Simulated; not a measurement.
BNH$_{5}$F: molecular dynamics (part 1 of 4)

BNH$_{5}$F, computed with RKS B3LYP-D4/6-31G*.

It belongs to a series of runs on one base structure; here: dynamics from the highest image of the converged band. Figures and captions count atoms from 1; the log counts them from 0 in places.

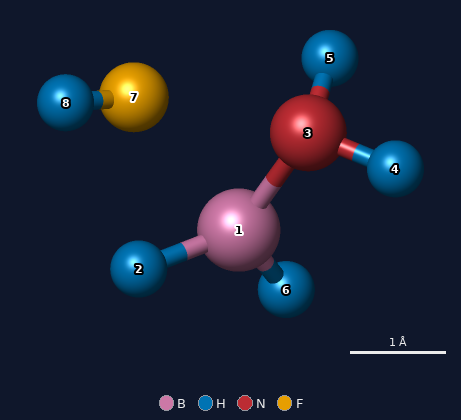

**Figure 1.** The starting structure (ball-and-stick view, seen at a tilt; atoms are numbered from 1 in the order of the input).

Input file:
```yaml
crystal:
  periodic: [false, false, false]
  atoms:
    - { symbol: B, position_ang: [0.090982, -0.198837, 0.041552] }
    - { symbol: H, position_ang: [-0.07806, -0.51343, 1.196529] }
    - { symbol: "N", position_ang: [1.477162, -0.1218, -0.473883] }
    - { symbol: H, position_ang: [1.569676, -0.782511, -1.24962] }
    - { symbol: H, position_ang: [1.613394, 0.786896, -0.921384] }
    - { symbol: H, position_ang: [-0.878805, -0.211777, -0.673223] }
    - { symbol: F, position_ang: [-0.011148, 1.846138, 0.654833] }
    - { symbol: H, position_ang: [0.244801, 1.597522, 1.525594] }
basis:
  gaussian: { orbitals: "6-31G*" }
hamiltonian:
  xc: b3lyp
  dispersion: d4
md:
  timestep: 0.5
  n_steps: 200
  ensemble: nve
  temperature: 300.0
  initial_velocities: maxwell_boltzmann
  seed: 10830
```

Hardware: 1 thread of Arm Neoverse V2, 24 GiB of memory available, shared host.

Command:
```bash
dft run input.yaml --threads 1 --pin off --max-ram 2048MiB --backend cpu --events-out ev --progress --plain --runs-dir out
```

Log:
```
Engine: dft, aarch64-unknown-linux-gnu
Functional definition: B3LYP
  parameter a0 = 0.2
  parameter ax = 0.72
  parameter ac = 0.81
  exchange = (1 - a0 - ax)*slater_x + ax*b88_x + a0*exact_x
  correlation = (1 - ac)*vwn_rpa_c + ac*lyp_c
631 factors; integrals over basis functions are off by at most 4.0e-4 eV
mean field evaluation 1: about -4958.2846 eV, gradient 5.5e1 eV
mean field evaluation 2: about -4953.2790 eV, gradient 7.3e1 eV
mean field evaluation 4: about -4963.9542 eV, gradient 1.4e0 eV
mean field evaluation 8: about -4963.9554 eV, gradient 9.9e-3 eV
mean field -4963.95536662 eV, -182.4219950336 hartree, gradient 6.9e-5 eV, S^2 0.000000; 0 other end points of the search recorded, 0 dependent functions left out
the calculation of the forces begins
reference -4963.95554661 eV, -182.4220016481 hartree; 13, 13 occupied and 42, 42 virtual orbitals, 631 factors
md step     0: t =     0.00 fs  T =   300.0 K  F+E_penalty+E_count = -4964.07951649 eV  E_kin = 0.232668 eV  conserved = -4963.84684849 eV  (22 SCF iters)
these checks for a lower state are left out or cut short: starts, cluster_reference, orbital_swaps, neighbouring_geometries, increment
631 factors; integrals over basis functions are off by at most 4.1e-4 eV
mean field evaluation 16: about -4963.9455 eV, gradient 3.0e-2 eV
mean field -4963.94551604 eV, -182.4216330315 hartree, gradient 2.4e-5 eV, S^2 0.000000; 0 other end points of the search recorded, 0 dependent functions left out
the calculation of the forces begins
reference -4963.94569676 eV, -182.4216396728 hartree; 13, 13 occupied and 42, 42 virtual orbitals, 631 factors
md step     1: t =     0.50 fs  T =   287.7 K  F+E_penalty+E_count = -4964.06969775 eV  E_kin = 0.223167 eV  conserved = -4963.84653123 eV  (25 SCF iters, 3 dispersion substeps)
[... from here on the SCF iterations and repeated set-up lines of each step are left out, up to the last step ...]
md step     2: t =     1.00 fs  T =   257.0 K  F+E_penalty+E_count = -4964.04515574 eV  E_kin = 0.199299 eV  conserved = -4963.84585683 eV  (25 SCF iters, 3 dispersion substeps)
md step     3: t =     1.50 fs  T =   220.6 K  F+E_penalty+E_count = -4964.01623776 eV  E_kin = 0.171123 eV  conserved = -4963.84511507 eV  (25 SCF iters, 3 dispersion substeps)
md step     4: t =     2.00 fs  T =   193.2 K  F+E_penalty+E_count = -4963.99441898 eV  E_kin = 0.149812 eV  conserved = -4963.84460649 eV  (25 SCF iters, 3 dispersion substeps)
md step     5: t =     2.50 fs  T =   184.5 K  F+E_penalty+E_count = -4963.98758529 eV  E_kin = 0.143053 eV  conserved = -4963.84453201 eV  (23 SCF iters, 3 dispersion substeps)
md step     6: t =     3.00 fs  T =   196.0 K  F+E_penalty+E_count = -4963.99690699 eV  E_kin = 0.152002 eV  conserved = -4963.84490504 eV  (24 SCF iters, 3 dispersion substeps)
md step     7: t =     3.50 fs  T =   220.6 K  F+E_penalty+E_count = -4964.01662506 eV  E_kin = 0.171076 eV  conserved = -4963.84554877 eV  (23 SCF iters, 3 dispersion substeps)
md step     8: t =     4.00 fs  T =   245.8 K  F+E_penalty+E_count = -4964.03679610 eV  E_kin = 0.190617 eV  conserved = -4963.84617904 eV  (24 SCF iters, 3 dispersion substeps)
md step     9: t =     4.50 fs  T =   259.5 K  F+E_penalty+E_count = -4964.04774962 eV  E_kin = 0.201237 eV  conserved = -4963.84651292 eV  (24 SCF iters, 3 dispersion substeps)
md step    10: t =     5.00 fs  T =   255.5 K  F+E_penalty+E_count = -4964.04453285 eV  E_kin = 0.198163 eV  conserved = -4963.84636959 eV  (25 SCF iters, 3 dispersion substeps)
md step    11: t =     5.50 fs  T =   237.1 K  F+E_penalty+E_count = -4964.02965072 eV  E_kin = 0.183873 eV  conserved = -4963.84577810 eV  (25 SCF iters, 3 dispersion substeps)
md step    12: t =     6.00 fs  T =   215.8 K  F+E_penalty+E_count = -4964.01243144 eV  E_kin = 0.167390 eV  conserved = -4963.84504188 eV  (25 SCF iters, 3 dispersion substeps)
md step    13: t =     6.50 fs  T =   205.8 K  F+E_penalty+E_count = -4964.00425337 eV  E_kin = 0.159642 eV  conserved = -4963.84461088 eV  (24 SCF iters, 3 dispersion substeps)
md step    14: t =     7.00 fs  T =   215.4 K  F+E_penalty+E_count = -4964.01176883 eV  E_kin = 0.167021 eV  conserved = -4963.84474758 eV  (25 SCF iters, 3 dispersion substeps)
md step    15: t =     7.50 fs  T =   242.0 K  F+E_penalty+E_count = -4964.03299531 eV  E_kin = 0.187688 eV  conserved = -4963.84530758 eV  (24 SCF iters, 3 dispersion substeps)
md step    16: t =     8.00 fs  T =   275.2 K  F+E_penalty+E_count = -4964.05936692 eV  E_kin = 0.213464 eV  conserved = -4963.84590278 eV  (25 SCF iters, 3 dispersion substeps)
md step    17: t =     8.50 fs  T =   303.3 K  F+E_penalty+E_count = -4964.08148864 eV  E_kin = 0.235256 eV  conserved = -4963.84623299 eV  (25 SCF iters, 3 dispersion substeps)
md step    18: t =     9.00 fs  T =   319.3 K  F+E_penalty+E_count = -4964.09384257 eV  E_kin = 0.247616 eV  conserved = -4963.84622615 eV  (24 SCF iters, 3 dispersion substeps)
md step    19: t =     9.50 fs  T =   322.6 K  F+E_penalty+E_count = -4964.09618447 eV  E_kin = 0.250227 eV  conserved = -4963.84595742 eV  (24 SCF iters, 3 dispersion substeps)
md step    20: t =    10.00 fs  T =   318.5 K  F+E_penalty+E_count = -4964.09255758 eV  E_kin = 0.247018 eV  conserved = -4963.84553917 eV  (24 SCF iters, 3 dispersion substeps)
md step    21: t =    10.50 fs  T =   315.1 K  F+E_penalty+E_count = -4964.08950105 eV  E_kin = 0.244408 eV  conserved = -4963.84509277 eV  (24 SCF iters, 3 dispersion substeps)
md step    22: t =    11.00 fs  T =   321.3 K  F+E_penalty+E_count = -4964.09399052 eV  E_kin = 0.249219 eV  conserved = -4963.84477167 eV  (24 SCF iters, 3 dispersion substeps)
md step    23: t =    11.50 fs  T =   343.2 K  F+E_penalty+E_count = -4964.11094157 eV  E_kin = 0.266195 eV  conserved = -4963.84474682 eV  (24 SCF iters, 3 dispersion substeps)
md step    24: t =    12.00 fs  T =   381.0 K  F+E_penalty+E_count = -4964.14062370 eV  E_kin = 0.295514 eV  conserved = -4963.84511020 eV  (24 SCF iters, 3 dispersion substeps)
md step    25: t =    12.50 fs  T =   427.7 K  F+E_penalty+E_count = -4964.17742838 eV  E_kin = 0.331669 eV  conserved = -4963.84575977 eV  (24 SCF iters, 3 dispersion substeps)
md step    26: t =    13.00 fs  T =   470.9 K  F+E_penalty+E_count = -4964.21160955 eV  E_kin = 0.365223 eV  conserved = -4963.84638620 eV  (24 SCF iters, 3 dispersion substeps)
md step    27: t =    13.50 fs  T =   499.5 K  F+E_penalty+E_count = -4964.23405239 eV  E_kin = 0.387427 eV  conserved = -4963.84662540 eV  (24 SCF iters, 3 dispersion substeps)
md step    28: t =    14.00 fs  T =   509.8 K  F+E_penalty+E_count = -4964.24170404 eV  E_kin = 0.395397 eV  conserved = -4963.84630748 eV  (24 SCF iters, 3 dispersion substeps)
md step    29: t =    14.50 fs  T =   508.4 K  F+E_penalty+E_count = -4964.23995080 eV  E_kin = 0.394323 eV  conserved = -4963.84562774 eV  (24 SCF iters, 3 dispersion substeps)
md step    30: t =    15.00 fs  T =   508.7 K  F+E_penalty+E_count = -4964.23954656 eV  E_kin = 0.394503 eV  conserved = -4963.84504320 eV  (23 SCF iters, 3 dispersion substeps)
md step    31: t =    15.50 fs  T =   522.0 K  F+E_penalty+E_count = -4964.24978177 eV  E_kin = 0.404879 eV  conserved = -4963.84490293 eV  (24 SCF iters, 3 dispersion substeps)
md step    32: t =    16.00 fs  T =   552.0 K  F+E_penalty+E_count = -4964.27327383 eV  E_kin = 0.428107 eV  conserved = -4963.84516668 eV  (24 SCF iters, 3 dispersion substeps)
md step    33: t =    16.50 fs  T =   594.2 K  F+E_penalty+E_count = -4964.30638171 eV  E_kin = 0.460856 eV  conserved = -4963.84552607 eV  (24 SCF iters, 3 dispersion substeps)
md step    34: t =    17.00 fs  T =   642.0 K  F+E_penalty+E_count = -4964.34363431 eV  E_kin = 0.497900 eV  conserved = -4963.84573416 eV  (24 SCF iters, 3 dispersion substeps)
md step    35: t =    17.50 fs  T =   690.8 K  F+E_penalty+E_count = -4964.38151038 eV  E_kin = 0.535751 eV  conserved = -4963.84575938 eV  (24 SCF iters, 3 dispersion substeps)
md step    36: t =    18.00 fs  T =   739.4 K  F+E_penalty+E_count = -4964.41915428 eV  E_kin = 0.573452 eV  conserved = -4963.84570273 eV  (24 SCF iters, 3 dispersion substeps)
md step    37: t =    18.50 fs  T =   788.3 K  F+E_penalty+E_count = -4964.45701457 eV  E_kin = 0.611354 eV  conserved = -4963.84566043 eV  (23 SCF iters, 3 dispersion substeps)
md step    38: t =    19.00 fs  T =   837.8 K  F+E_penalty+E_count = -4964.49538842 eV  E_kin = 0.649727 eV  conserved = -4963.84566148 eV  (24 SCF iters, 3 dispersion substeps)
md step    39: t =    19.50 fs  T =   887.4 K  F+E_penalty+E_count = -4964.53388601 eV  E_kin = 0.688197 eV  conserved = -4963.84568869 eV  (23 SCF iters, 3 dispersion substeps)
md step    40: t =    20.00 fs  T =   935.9 K  F+E_penalty+E_count = -4964.57160560 eV  E_kin = 0.725872 eV  conserved = -4963.84573404 eV  (23 SCF iters, 3 dispersion substeps)
md step    41: t =    20.50 fs  T =   981.8 K  F+E_penalty+E_count = -4964.60726106 eV  E_kin = 0.761429 eV  conserved = -4963.84583159 eV  (23 SCF iters, 3 dispersion substeps)
md step    42: t =    21.00 fs  T =  1022.2 K  F+E_penalty+E_count = -4964.63882240 eV  E_kin = 0.792800 eV  conserved = -4963.84602221 eV  (23 SCF iters, 3 dispersion substeps)
md step    43: t =    21.50 fs  T =  1053.3 K  F+E_penalty+E_count = -4964.66317739 eV  E_kin = 0.816913 eV  conserved = -4963.84626469 eV  (24 SCF iters, 3 dispersion substeps)
md step    44: t =    22.00 fs  T =  1071.0 K  F+E_penalty+E_count = -4964.67699195 eV  E_kin = 0.830595 eV  conserved = -4963.84639687 eV  (24 SCF iters, 3 dispersion substeps)
md step    45: t =    22.50 fs  T =  1073.9 K  F+E_penalty+E_count = -4964.67912504 eV  E_kin = 0.832867 eV  conserved = -4963.84625796 eV  (23 SCF iters, 3 dispersion substeps)
md step    46: t =    23.00 fs  T =  1066.1 K  F+E_penalty+E_count = -4964.67272952 eV  E_kin = 0.826827 eV  conserved = -4963.84590208 eV  (24 SCF iters, 3 dispersion substeps)
md step    47: t =    23.50 fs  T =  1055.4 K  F+E_penalty+E_count = -4964.66412914 eV  E_kin = 0.818501 eV  conserved = -4963.84562772 eV  (24 SCF iters, 3 dispersion substeps)
md step    48: t =    24.00 fs  T =  1047.8 K  F+E_penalty+E_count = -4964.65832450 eV  E_kin = 0.812637 eV  conserved = -4963.84568704 eV  (24 SCF iters, 3 dispersion substeps)
md step    49: t =    24.50 fs  T =  1043.5 K  F+E_penalty+E_count = -4964.65530526 eV  E_kin = 0.809305 eV  conserved = -4963.84600055 eV  (24 SCF iters, 3 dispersion substeps)
md step    50: t =    25.00 fs  T =  1037.8 K  F+E_penalty+E_count = -4964.65111313 eV  E_kin = 0.804856 eV  conserved = -4963.84625699 eV  (24 SCF iters, 3 dispersion substeps)
md step    51: t =    25.50 fs  T =  1026.4 K  F+E_penalty+E_count = -4964.64230515 eV  E_kin = 0.796064 eV  conserved = -4963.84624102 eV  (22 SCF iters, 3 dispersion substeps)
md step    52: t =    26.00 fs  T =  1009.9 K  F+E_penalty+E_count = -4964.62921058 eV  E_kin = 0.783226 eV  conserved = -4963.84598501 eV  (23 SCF iters, 3 dispersion substeps)
md step    53: t =    26.50 fs  T =   992.8 K  F+E_penalty+E_count = -4964.61562283 eV  E_kin = 0.769950 eV  conserved = -4963.84567261 eV  (24 SCF iters, 3 dispersion substeps)
md step    54: t =    27.00 fs  T =   980.8 K  F+E_penalty+E_count = -4964.60613114 eV  E_kin = 0.760649 eV  conserved = -4963.84548228 eV  (24 SCF iters, 3 dispersion substeps)
md step    55: t =    27.50 fs  T =   977.2 K  F+E_penalty+E_count = -4964.60339382 eV  E_kin = 0.757895 eV  conserved = -4963.84549921 eV  (24 SCF iters, 3 dispersion substeps)
md step    56: t =    28.00 fs  T =   981.3 K  F+E_penalty+E_count = -4964.60678603 eV  E_kin = 0.761086 eV  conserved = -4963.84569995 eV  (24 SCF iters, 3 dispersion substeps)
md step    57: t =    28.50 fs  T =   988.7 K  F+E_penalty+E_count = -4964.61274743 eV  E_kin = 0.766770 eV  conserved = -4963.84597757 eV  (24 SCF iters, 3 dispersion substeps)
md step    58: t =    29.00 fs  T =   993.2 K  F+E_penalty+E_count = -4964.61646433 eV  E_kin = 0.770274 eV  conserved = -4963.84619039 eV  (24 SCF iters, 3 dispersion substeps)
md step    59: t =    29.50 fs  T =   990.1 K  F+E_penalty+E_count = -4964.61412085 eV  E_kin = 0.767899 eV  conserved = -4963.84622231 eV  (23 SCF iters, 3 dispersion substeps)
md step    60: t =    30.00 fs  T =   978.3 K  F+E_penalty+E_count = -4964.60477509 eV  E_kin = 0.758746 eV  conserved = -4963.84602954 eV  (24 SCF iters, 3 dispersion substeps)
md step    61: t =    30.50 fs  T =   961.2 K  F+E_penalty+E_count = -4964.59111310 eV  E_kin = 0.745460 eV  conserved = -4963.84565335 eV  (23 SCF iters, 3 dispersion substeps)
md step    62: t =    31.00 fs  T =   945.9 K  F+E_penalty+E_count = -4964.57881239 eV  E_kin = 0.733594 eV  conserved = -4963.84521816 eV  (23 SCF iters, 3 dispersion substeps)
md step    63: t =    31.50 fs  T =   940.7 K  F+E_penalty+E_count = -4964.57450615 eV  E_kin = 0.729575 eV  conserved = -4963.84493116 eV  (24 SCF iters, 3 dispersion substeps)
md step    64: t =    32.00 fs  T =   950.9 K  F+E_penalty+E_count = -4964.58249593 eV  E_kin = 0.737487 eV  conserved = -4963.84500855 eV  (23 SCF iters, 3 dispersion substeps)
md step    65: t =    32.50 fs  T =   974.9 K  F+E_penalty+E_count = -4964.60153575 eV  E_kin = 0.756059 eV  conserved = -4963.84547717 eV  (24 SCF iters, 3 dispersion substeps)
md step    66: t =    33.00 fs  T =  1003.8 K  F+E_penalty+E_count = -4964.62454768 eV  E_kin = 0.778483 eV  conserved = -4963.84606448 eV  (24 SCF iters, 3 dispersion substeps)
md step    67: t =    33.50 fs  T =  1026.7 K  F+E_penalty+E_count = -4964.64267572 eV  E_kin = 0.796284 eV  conserved = -4963.84639180 eV  (24 SCF iters, 3 dispersion substeps)
md step    68: t =    34.00 fs  T =  1037.5 K  F+E_penalty+E_count = -4964.65089422 eV  E_kin = 0.804617 eV  conserved = -4963.84627706 eV  (23 SCF iters, 3 dispersion substeps)
md step    69: t =    34.50 fs  T =  1038.0 K  F+E_penalty+E_count = -4964.65083544 eV  E_kin = 0.805013 eV  conserved = -4963.84582215 eV  (24 SCF iters, 3 dispersion substeps)
md step    70: t =    35.00 fs  T =  1036.8 K  F+E_penalty+E_count = -4964.64939747 eV  E_kin = 0.804116 eV  conserved = -4963.84528126 eV  (24 SCF iters, 3 dispersion substeps)
md step    71: t =    35.50 fs  T =  1044.4 K  F+E_penalty+E_count = -4964.65492119 eV  E_kin = 0.810024 eV  conserved = -4963.84489699 eV  (24 SCF iters, 3 dispersion substeps)
md step    72: t =    36.00 fs  T =  1068.4 K  F+E_penalty+E_count = -4964.67338661 eV  E_kin = 0.828570 eV  conserved = -4963.84481612 eV  (24 SCF iters, 3 dispersion substeps)
md step    73: t =    36.50 fs  T =  1110.1 K  F+E_penalty+E_count = -4964.70604069 eV  E_kin = 0.860969 eV  conserved = -4963.84507150 eV  (23 SCF iters, 3 dispersion substeps)
md step    74: t =    37.00 fs  T =  1164.7 K  F+E_penalty+E_count = -4964.74884956 eV  E_kin = 0.903261 eV  conserved = -4963.84558856 eV  (23 SCF iters, 3 dispersion substeps)
md step    75: t =    37.50 fs  T =  1221.7 K  F+E_penalty+E_count = -4964.79371001 eV  E_kin = 0.947511 eV  conserved = -4963.84619868 eV  (23 SCF iters, 3 dispersion substeps)
md step    76: t =    38.00 fs  T =  1269.4 K  F+E_penalty+E_count = -4964.83117258 eV  E_kin = 0.984503 eV  conserved = -4963.84666950 eV  (24 SCF iters, 3 dispersion substeps)
md step    77: t =    38.50 fs  T =  1298.9 K  F+E_penalty+E_count = -4964.85412069 eV  E_kin = 1.007347 eV  conserved = -4963.84677337 eV  (24 SCF iters, 3 dispersion substeps)
md step    78: t =    39.00 fs  T =  1308.5 K  F+E_penalty+E_count = -4964.86125357 eV  E_kin = 1.014851 eV  conserved = -4963.84640301 eV  (24 SCF iters, 3 dispersion substeps)
md step    79: t =    39.50 fs  T =  1306.0 K  F+E_penalty+E_count = -4964.85857002 eV  E_kin = 1.012876 eV  conserved = -4963.84569367 eV  (23 SCF iters, 3 dispersion substeps)
md step    80: t =    40.00 fs  T =  1304.9 K  F+E_penalty+E_count = -4964.85709056 eV  E_kin = 1.012050 eV  conserved = -4963.84504043 eV  (23 SCF iters, 3 dispersion substeps)
md step    81: t =    40.50 fs  T =  1317.6 K  F+E_penalty+E_count = -4964.86678909 eV  E_kin = 1.021903 eV  conserved = -4963.84488602 eV  (24 SCF iters, 3 dispersion substeps)
md step    82: t =    41.00 fs  T =  1347.0 K  F+E_penalty+E_count = -4964.89004245 eV  E_kin = 1.044683 eV  conserved = -4963.84535992 eV  (23 SCF iters, 3 dispersion substeps)
md step    83: t =    41.50 fs  T =  1384.4 K  F+E_penalty+E_count = -4964.91979499 eV  E_kin = 1.073664 eV  conserved = -4963.84613114 eV  (24 SCF iters, 3 dispersion substeps)
md step    84: t =    42.00 fs  T =  1415.4 K  F+E_penalty+E_count = -4964.94443800 eV  E_kin = 1.097752 eV  conserved = -4963.84668609 eV  (24 SCF iters, 3 dispersion substeps)
md step    85: t =    42.50 fs  T =  1429.6 K  F+E_penalty+E_count = -4964.95544695 eV  E_kin = 1.108718 eV  conserved = -4963.84672913 eV  (24 SCF iters, 3 dispersion substeps)
md step    86: t =    43.00 fs  T =  1425.7 K  F+E_penalty+E_count = -4964.95198989 eV  E_kin = 1.105678 eV  conserved = -4963.84631163 eV  (24 SCF iters, 3 dispersion substeps)
md step    87: t =    43.50 fs  T =  1411.5 K  F+E_penalty+E_count = -4964.94038404 eV  E_kin = 1.094694 eV  conserved = -4963.84569051 eV  (23 SCF iters, 3 dispersion substeps)
md step    88: t =    44.00 fs  T =  1399.1 K  F+E_penalty+E_count = -4964.93026174 eV  E_kin = 1.085120 eV  conserved = -4963.84514187 eV  (24 SCF iters, 3 dispersion substeps)
md step    89: t =    44.50 fs  T =  1399.5 K  F+E_penalty+E_count = -4964.93022564 eV  E_kin = 1.085365 eV  conserved = -4963.84486105 eV  (24 SCF iters, 3 dispersion substeps)
md step    90: t =    45.00 fs  T =  1418.0 K  F+E_penalty+E_count = -4964.94465921 eV  E_kin = 1.099720 eV  conserved = -4963.84493946 eV  (24 SCF iters, 3 dispersion substeps)
md step    91: t =    45.50 fs  T =  1452.9 K  F+E_penalty+E_count = -4964.97219727 eV  E_kin = 1.126830 eV  conserved = -4963.84536771 eV  (24 SCF iters, 3 dispersion substeps)
md step    92: t =    46.00 fs  T =  1495.5 K  F+E_penalty+E_count = -4965.00589172 eV  E_kin = 1.159859 eV  conserved = -4963.84603234 eV  (24 SCF iters, 3 dispersion substeps)
md step    93: t =    46.50 fs  T =  1532.3 K  F+E_penalty+E_count = -4965.03511572 eV  E_kin = 1.188406 eV  conserved = -4963.84670967 eV  (24 SCF iters, 3 dispersion substeps)
md step    94: t =    47.00 fs  T =  1550.0 K  F+E_penalty+E_count = -4965.04921129 eV  E_kin = 1.202118 eV  conserved = -4963.84709359 eV  (23 SCF iters, 3 dispersion substeps)
md step    95: t =    47.50 fs  T =  1541.3 K  F+E_penalty+E_count = -4965.04227957 eV  E_kin = 1.195363 eV  conserved = -4963.84691653 eV  (23 SCF iters, 3 dispersion substeps)
md step    96: t =    48.00 fs  T =  1509.8 K  F+E_penalty+E_count = -4965.01712919 eV  E_kin = 1.170964 eV  conserved = -4963.84616533 eV  (23 SCF iters, 3 dispersion substeps)
md step    97: t =    48.50 fs  T =  1469.9 K  F+E_penalty+E_count = -4964.98519230 eV  E_kin = 1.139965 eV  conserved = -4963.84522735 eV  (24 SCF iters, 3 dispersion substeps)
md step    98: t =    49.00 fs  T =  1438.8 K  F+E_penalty+E_count = -4964.96054458 eV  E_kin = 1.115842 eV  conserved = -4963.84470290 eV  (24 SCF iters, 3 dispersion substeps)
md step    99: t =    49.50 fs  T =  1426.2 K  F+E_penalty+E_count = -4964.95103368 eV  E_kin = 1.106115 eV  conserved = -4963.84491859 eV  (22 SCF iters, 3 dispersion substeps)
md step   100: t =    50.00 fs  T =  1428.5 K  F+E_penalty+E_count = -4964.95350044 eV  E_kin = 1.107855 eV  conserved = -4963.84564516 eV  (24 SCF iters, 3 dispersion substeps)
```
